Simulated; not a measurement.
# Quasiparticle gap of SnSe2/SnSe2 (1T bilayer), part 2 of 2

Aim: the quasiparticle gap of SnSe2/SnSe2 (1T bilayer), starting from PBE.

PBE, then G0W0 on it, plane waves, PAW. Known limits of the many-body steps: not at the basis limit; coarse mesh for a sheet; no spin-orbit coupling.

So far. Step 3 (The PBE band structure): The gap is indirect, with the least direct gap 0.30 eV higher.

## (4) The quasiparticle correction

G0W0 replaces the xc potential by the self-energy, built once from these orbitals. Only a window of levels is corrected, while the sums run over the empty bands that the input names. This step takes PAW set soft_1 files.

This step: G0W0 on PBE, plane waves, PAW; PAW set soft_1.

File input.yaml:

```yaml
crystal:
  lattice:
    - [3.831197369, 0.0, 0.0]
    - [-1.9155986845, 3.3179142485, 0.0]
    - [0.0, 0.0, 42.0]
  atoms:
    - { symbol: Sn, position: [0.0, 0.0, 0.4259451753] }
    - { symbol: Se, position: [0.3333333333, 0.6666666667, 0.4639035979] }
    - { symbol: Se, position: [0.6666666667, 0.3333333333, 0.3879572169] }
    - { symbol: Sn, position: [0.3333333333, 0.6666666667, 0.5740548247] }
    - { symbol: Se, position: [0.6666666667, 0.3333333333, 0.6120427831] }
    - { symbol: Se, position: [0.0, 0.0, 0.5360964021] }
  periodic: [true, true, false]
kpoints:
  mp_grid: { grid: [6, 6, 1] }
hamiltonian:
  xc: pbe
  pseudopotentials: { kind: paw, paw: { folder: soft_1 } }
scf:
  occupations: { method: fixed }
  convergence: { dr2_threshold: 1.0e-10 }
gw:
  n_empty_bands: 787
  ecut_chi: 75.0
  qp_bands: [v2, c2]
  qp_kpoints: band_edges
  screening: { model: contour_deformation }
```

On the command line:

```console
$ dft run input.yaml --threads 4 --pin off --max-ram 17510MiB --backend cpu --events-out ev --progress --plain --runs-dir out
```

Numbers of over 12 decimals in the logs are rounded to 6 here.

Output:

```text
[...]
Crystal: 6 atoms, lattice volume = 533.887 Å³
Basis set: ecut = 420 eV, 10413 PW (Γ)
Bands: 56, of which v1, the nominal top of the filled ones, is band 46 counted from 1 (45 counted from 0)
Symmetry: 12 space group operations
[...]
k-points: 7 of 36
[...]
SCF iter  13: F=-33926.879710 eV  HF=-33926.879710 eV  |F-HF|=5.82e-11  |Δ(HF+E_count)|=    0.00e0  Δρ=3.63e-8  dr2=1.61e-11  ethr=1.00e-12  ⟨swp⟩=22.7  Hψ=2248  notcnv=0
SCF 1 converged in 13 iterations: F = -33926.879710 eV  dr2 = 1.61e-11
[...]
G₀W₀ screening: q 1/7
[... further progress lines ...]
SCF converged after 13 iterations
Free energy (F): -33926.879710 eV
[...]
Internal energy: -33926.879710 eV  (E = F + TS)
E sigma→0 (E₀):  -33926.879710 eV
Fermi energy:    -5.945862 eV
[...]
--- Band table (eV; the first three rows and the last of 7) ---
  k-point 0: bands = [... 42 lower, -6.1144, -6.1144, -6.0352, -6.0352, -4.6527, -3.8416, -2.8680, -2.8419, ... 6 higher]
  k-point 1: bands = [... 42 lower, -7.0792, -6.3671, -6.0829, -5.9459, -3.7804, -3.7099, -2.2356, -1.8658, ... 6 higher]
  k-point 2: bands = [... 42 lower, -7.0457, -6.3735, -6.3202, -6.1271, -4.8707, -4.5304, -1.9718, -1.6464, ... 6 higher]
  k-point 6: bands = [... 42 lower, -7.0156, -6.9162, -6.9162, -6.7159, -4.1377, -4.1377, -1.2243, -0.7821, ... 6 higher]
  ° read free of the cell's end (the report's vacuum.weakly_bound_levels)
--- G₀W₀: contour deformation, 8 samples at zero and on the imaginary axis and 2 off it, 36 q-points, 787 empty bands' worth ---
  eigenvalues of the whole cell's RPA ε∞ on this k-mesh (on a slab, of 1 + 4πα/V) = 1.2482, 4.2687, 4.2687; static W/v taken at q = 0 is 0.400088
  gw.qp_kpoints: band_edges: 7 of 7 stored k-points solved, in 1 pass; an edge of the gap read off the rows below is read off those points alone
    ik  band        ε_KS         Σx   Σc(E_QP)       V_xc       Z   E_QP_lin       E_QP  E_QP is
     0    45     -6.0352   -17.4966     1.5770   -15.5363  0.7179    -6.4240    -6.4185  root
     0    46     -6.0352   -17.4966     1.5770   -15.5363  0.7179    -6.4240    -6.4185  root
     0    47     -4.6527   -11.5946    -2.7372   -14.7301  0.7587    -4.2505    -4.2544  root
     0    48     -3.8416   -11.8059    -3.0259   -15.3036  0.7465    -3.3630    -3.3698  root
     1    45     -6.0829   -17.4190     1.6509   -15.3675  0.7160    -6.4896    -6.4834  root
     1    46     -5.9459   -17.5157     1.5850   -15.5410  0.7196    -6.3409    -6.3356  root
     1    47     -3.7804   -11.9014    -3.1206   -15.4928  0.7330    -3.3026    -3.3096  root
     1    48     -3.7099   -11.8194    -3.1823   -15.4763  0.7319    -3.2273    -3.2353  root
     2    45     -6.3202   -17.2861     1.7644   -15.0997  0.7096    -6.7498    -6.7423  root
     2    46     -6.1271   -17.4418     1.6799   -15.3537  0.7155    -6.5419    -6.5353  root
     2    47     -4.8707   -10.6967    -2.8960   -13.9641  0.7459    -4.4959    -4.4994  root
     2    48     -4.5304   -10.8184    -3.0541   -14.2791  0.7421    -4.1187    -4.1237  root
     3    45     -6.3890   -17.1978     1.9134   -14.8280  0.7112    -6.8555    -6.8454  root
     3    46     -6.2409   -17.4179     1.7356   -15.2667  0.7116    -6.6635    -6.6566  root
     3    47     -5.4608   -10.5966    -2.6628   -13.5826  0.7475    -5.1355    -5.1376  root
     3    48     -4.9652   -10.8687    -2.8727   -14.1200  0.7440    -4.5828    -4.5866  root
     4    45     -6.7445   -16.8621     2.0502   -14.3321  0.6999    -7.2357    -7.2244  root
     4    46     -6.0977   -17.3757     1.7856   -15.1552  0.7183    -6.5400    -6.5326  root
     4    47     -3.9681   -11.7889    -3.1152   -15.3676  0.7303    -3.4964    -3.5045  root
     4    48     -3.6933   -11.9381    -3.2542   -15.6802  0.7236    -3.1965    -3.2054  root
     5    45     -6.7632   -16.8692     2.0507   -14.3434  0.6972    -7.2494    -7.2382  root
     5    46     -6.3183   -17.2563     1.8700   -14.9395  0.7121    -6.7736    -6.7651  root
     5    47     -4.5410   -11.2600    -2.9120   -14.5777  0.7386    -4.1304    -4.1353  root
     5    48     -4.1008   -11.6680    -3.0847   -15.2039  0.7294    -3.6423    -3.6496  root
     6    45     -6.9162   -16.7318     2.0537   -14.2231  0.6971    -7.3822    -7.3712  root
     6    46     -6.7159   -17.0055     2.0401   -14.4981  0.6969    -7.1924    -7.1832  root
     6    47     -4.1377   -11.2908    -3.1241   -14.8566  0.7309    -3.6895    -3.6960  root
     6    48     -4.1377   -11.2908    -3.1241   -14.8566  0.7309    -3.6895    -3.6960  root
```

Wall time 11 min (4 threads of AMD EPYC 9R14 (Zen 4), shared host); peak memory 7.6 GiB.

This step gave:

- bands summed: 833
- plane waves in the screening matrix: 797
- q-points in the mesh: 36
- G0W0 gap on the mesh: 1.198 eV
- k of the valence top: 0, 0.1667, 0
- k of the conduction bottom: 0, -0.5, 0
- starting gap on the mesh: 0.4850 eV
- Z at the valence top: 0.7196
- Z at the conduction bottom: 0.7475
- least direct G0W0 gap on the computed points: 1.519 eV

The gap on the mesh goes from 0.49 eV to 1.20 eV, a correction of +0.71 eV. Between the two edge states, bare exchange in place of the xc potential would open the gap by 4.96 eV, and correlation takes back 4.25 eV.

Limits: finite bands, cutoff and mesh; coarse mesh for a sheet; no spin-orbit coupling. v1 is the top filled band, c1 the lowest empty one. Levels before and after the correction, in eV, zero at the valence-band top of each column:

```
           conduction bottom  valence top
Kohn-Sham               0.49         0.00
     G0W0               1.20         0.00
```

```
                    level  occupation  energy (eV)
Kohn-Sham  (0 0.167 0) v2           2       -0.137
Kohn-Sham  (0 0.167 0) v1           2        0.000
Kohn-Sham  (0 0.167 0) c1           0        2.165
Kohn-Sham  (0 0.167 0) c2           0        2.236
Kohn-Sham   (0 -0.5 0) v2           2       -0.443
Kohn-Sham   (0 -0.5 0) v1           2       -0.295
Kohn-Sham   (0 -0.5 0) c1           0        0.485
Kohn-Sham   (0 -0.5 0) c2           0        0.981
     G0W0  (0 0.167 0) v2           2       -0.148
     G0W0  (0 0.167 0) v1           2        0.000
     G0W0  (0 0.167 0) c1           0        3.026
     G0W0  (0 0.167 0) c2           0        3.100
     G0W0   (0 -0.5 0) v2           2       -0.510
     G0W0   (0 -0.5 0) v1           2       -0.321
     G0W0   (0 -0.5 0) c1           0        1.198
     G0W0   (0 -0.5 0) c2           0        1.749
```

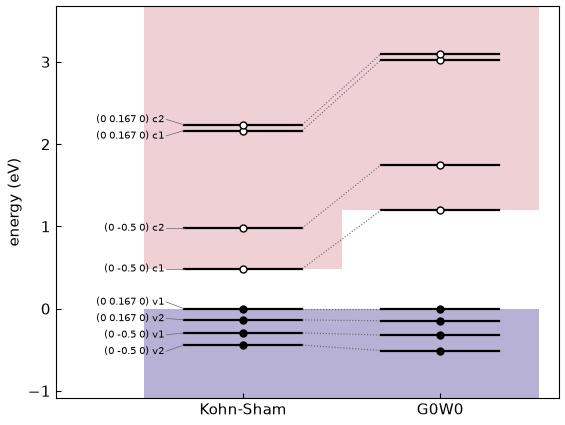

Levels before and after the correction. Shaded: valence and conduction bands. Filled marks are occupied levels, open marks empty ones.

The parts of the quasiparticle energy at the two band edges (eV; QP = start + Σx + Σc − Vxc):

```
 run               edge  start      Σx     Σc     Vxc     Z     QP
G0W0        valence top  -5.95  -17.52   1.58  -15.54  0.72  -6.34
G0W0  conduction bottom  -5.46  -10.60  -2.66  -13.58  0.75  -5.14
```

The mesh misses an edge: the PBE gap is 0.49 eV on it and 0.48 eV over path and its own mesh together. Taking the shift of +0.71 eV as rigid gives 1.19 eV for the zone.

## (5) Spin-orbit coupling

Spin-orbit coupling can split or shift the edges; a non-collinear run measures by how much.

This step: DFT, PBE with spin-orbit coupling, plane waves, PAW; PAW set soft_1.

input.yaml, as its differences from that of step 4:

```diff
@@ -15,13 +15,21 @@
   mp_grid: { grid: [6, 6, 1] }
+  band_path:
+    path:
+      - [0.0, 0.0, 0.0]
+      - [0.5, 0.0, 0.0]
+      - [0.3333333333, 0.3333333333, 0.0]
+      - [0.15, 0.0, 0.0]
+    npoints: 1
 hamiltonian:
   xc: pbe
-  pseudopotentials: { kind: paw, paw: { folder: soft_1 } }
+  pseudopotentials: { kind: paw_fr, paw: { folder: soft_1 } }
 scf:
-  occupations: { method: fixed }
-  convergence: { dr2_threshold: 1.0e-10 }
-gw:
-  n_empty_bands: 787
-  ecut_chi: 75.0
-  qp_bands: [v2, c2]
-  qp_kpoints: band_edges
-  screening: { model: contour_deformation }
+  occupations: { method: fermi_dirac, width: 0.02 }
+  n_extra_bands: 12
+magnetization:
+  noncollinear: true
+  spin_orbit: true
+output:
+  eigenvalues: true
+  forces: true
+  stress: true
```

Output:

```text
[...]
non-collinear run that drives no moment, with spin-orbit: no starting moment large enough to seed its density (crystal.atoms[].spin), no starting occupations that ask for one, no magnetisation constraint and no magnetic field, so the semilocal B_xc is pinned to zero
Crystal: 6 atoms, lattice volume = 533.887 Å³
Basis set: ecut = 420 eV, 10413 PW (Γ), exchange–correlation on 54×54×576 points (8 copies of the dense FFT grid, shifted against one another)
Bands: 104, of which v1, the nominal top of the filled ones, is band 92 counted from 1 (91 counted from 0)
Symmetry: 12 space group operations + 12 with time reversal
[...]
k-points: 7 of 36
Projection manifold: j_resolved (fully-relativistic pseudo-atomic orbitals)
[...]
SCF iter   1: F=—  HF=-33932.369491 eV  |F-HF|=—  |Δ(HF+E_count)|=         —  Δρ=1.61e-2  dr2=2.04e0  dr2_m=0.00e0 (ungated)  ethr=2.24e-3  |M|=0.00e0 ∫|m|=0.00e0 μB  |m|>n=0.0e0 m-floor=0.0e0 τ_xc=0.0e0  β_m=0.30  ⟨swp⟩=1.9  Hψ=2548  notcnv=0
[...]
spin=Noncollinear: Resta preconditioning applied to the charge; magnetization (m_x, m_y, m_z) channels mix plain (no charge-response kernel on spin).
SCF iter   2: F=—  HF=-33931.920239 eV  |F-HF|=—  |Δ(HF+E_count)|=   4.49e-1  Δρ=9.82e-3  dr2=5.31e-1  dr2_m=0.00e0 (ungated)  ethr=2.22e-3  |M|=0.00e0 ∫|m|=0.00e0 μB  |m|>n=0.0e0 m-floor=0.0e0 τ_xc=0.0e0  β_m=0.43  ⟨swp⟩=3.3  Hψ=539  notcnv=0
[...]
SCF iter  10: F=-33931.826321 eV  HF=-33931.826322 eV  |F-HF|=6.95e-8  |Δ(HF+E_count)|=   4.79e-7  Δρ=3.12e-6  dr2=8.28e-8  dr2_m=0.00e0 (ungated)  ethr=1.09e-10  |M|=0.00e0 ∫|m|=0.00e0 μB  |m|>n=0.0e0 m-floor=0.0e0 τ_xc=0.0e0  ⟨swp⟩=15.6  Hψ=2516  notcnv=0
SCF 1 converged in 10 iterations: F = -33931.826321 eV  dr2 = 8.28e-8
[...]
SCF converged after 10 iterations
Magnetization: |M| = 0.0000 μB,  M = (+0.0000, +0.0000, +0.0000) μB
Absolute magnetization: 0.0000 μB (∫|m|)
  site 0: m = (+0.0000, +0.0000, +0.0000) μB, |m| = 0.0000 μB  (R = 1.12 Å)
  site 1: m = (+0.0000, +0.0000, +0.0000) μB, |m| = 0.0000 μB  (R = 1.12 Å)
  site 2: m = (+0.0000, +0.0000, +0.0000) μB, |m| = 0.0000 μB  (R = 1.13 Å)
  site 3: m = (+0.0000, +0.0000, +0.0000) μB, |m| = 0.0000 μB  (R = 1.12 Å)
  site 4: m = (+0.0000, +0.0000, +0.0000) μB, |m| = 0.0000 μB  (R = 1.13 Å)
  site 5: m = (+0.0000, +0.0000, +0.0000) μB, |m| = 0.0000 μB  (R = 1.12 Å)
Free energy (F): -33931.826321 eV
[...]
Internal energy: -33931.826321 eV  (E = F + TS)
E sigma→0 (E₀):  -33931.826321 eV
Entropy (-TS):   -0.000001 eV (-0.000 meV/atom)
Fermi energy:    -5.670265 eV
[...]
--- Forces (eV/Å), atoms counted from 1 ---
  atom   1  Sn    -0.00000000    -0.00000000    -0.05572249
  atom   2  Se     0.00000000     0.00000000    -0.01177109
  atom   3  Se    -0.00000000    -0.00000000    -0.09974839
  atom   4  Sn     0.00000000     0.00000000     0.05572249
  atom   5  Se     0.00000000     0.00000000     0.09974839
  atom   6  Se     0.00000000    -0.00000000     0.01177109
  max |Σ_I F_I| component: 6.94e-18 eV/Å
--- 2D stress c σ (N/m, compression-positive) ---
        2.434853       0.000000       0.000000
       -0.000000       2.434853       0.000000
        0.000000       0.000000       0.000000
  P = ½ c Tr σ = 2.4349 N/m
--- Band table (eV; the first three rows and the last of 7) ---
  k-point 0: bands = [... 88 lower, -5.9769, -5.9769, -5.8979, -5.8979, -4.6345, -4.6345, -3.8256, -3.8256, ... 8 higher]
  k-point 1: bands = [... 88 lower, -6.0579, -6.0579, -5.9280, -5.9280, -3.7727, -3.7727, -3.7066, -3.7066, ... 8 higher]
  k-point 2: bands = [... 88 lower, -6.2813, -6.2813, -6.0840, -6.0840, -4.8582, -4.8582, -4.5194, -4.5194, ... 8 higher]
  k-point 6: bands = [... 88 lower, -6.8757, -6.8757, -6.7096, -6.7096, -4.1328, -4.1328, -4.1293, -4.1293, ... 8 higher]
```

It took 26 s on 4 threads; peak memory 3.3 GiB; 1.7 min of CPU time.

Numbers from this step:

* gap: 0.4601 eV
* valence top at: Γ
* conduction bottom at: M
* least direct gap: 0.7288 eV
* cell height: 42 Å
* thickness between outer atoms: 9.412 Å
* ionisation potential (top face): 5.898 eV
* electron affinity (top face): 5.438 eV

The gap stands −0.02 eV against PBE.

With spin-orbit coupling the PBE gap goes from 0.479 eV to 0.460 eV, a change of −0.019 eV, read at the same corners and edge points and on the mesh. Added to the G0W0 gap, 1.192 eV (1.198 eV on the mesh, less 0.006 eV for edges off it), it gives 1.173 eV.

## (6) Outcome

| Property | Result |
| --- | --- |
| PBE gap | 0.48 eV, indirect |
| G0W0 gap on the mesh | 1.20 eV, from k = (0.000, 0.167, 0.000) to k = (0.000, -0.500, 0.000) |
| G0W0 gap over the zone (rigid shift) | 1.19 eV |
| with the spin-orbit change | 1.17 eV |
| GW settings | 6×6×1 mesh, 787 empty bands, screening to 75 eV, PAW set soft_1 files |
| known limits | not at the basis limit; coarse mesh for a sheet |

In words: The correction moves the gap on the mesh from 0.49 eV to 1.20 eV (+0.71 eV): the valence edge shifts by −0.39 eV and the conduction edge by +0.32 eV on the run's own scale; in a sheet such absolute shifts are far from their band limit. Z is 0.72 and 0.75 at the edges, as usual for well-defined quasiparticles. The GW step took 11 min, about 114 times the 5.7 s of the PBE step. The run is at finite bands, cutoff and mesh; with a second rung (364 bands and 41 eV gave 1.16 eV, 833 bands and 75 eV 1.20 eV), a line in one over the bands estimates the limit at 1.23 eV on this mesh. The coupling also moves a band edge to another k point, so its change of the gap does not carry over to G0W0 exactly. The mesh in the plane is coarse for a sheet; gap and any exciton binding can still move on denser ones.

[Paths, hosts, dates, memory and timing lines, banners, echoed tables and standing remarks are left out of the program output.]

[Logs are printed without paths, hosts, clocks, repeated set-up lines and the standing remarks that a program may print on its own settings, such as how far it seeks lower states.]

[Runs of the session that timed out or met a known fault of the program may be left out.]

[Cells called generated may have been cut or substituted from an entry of the Crystallography Open Database or the Materials Project.]

[Hosts, paths, dates, database ids (printed as entryN), source tags and the programs' standing remarks are cut or masked in the printed files.]
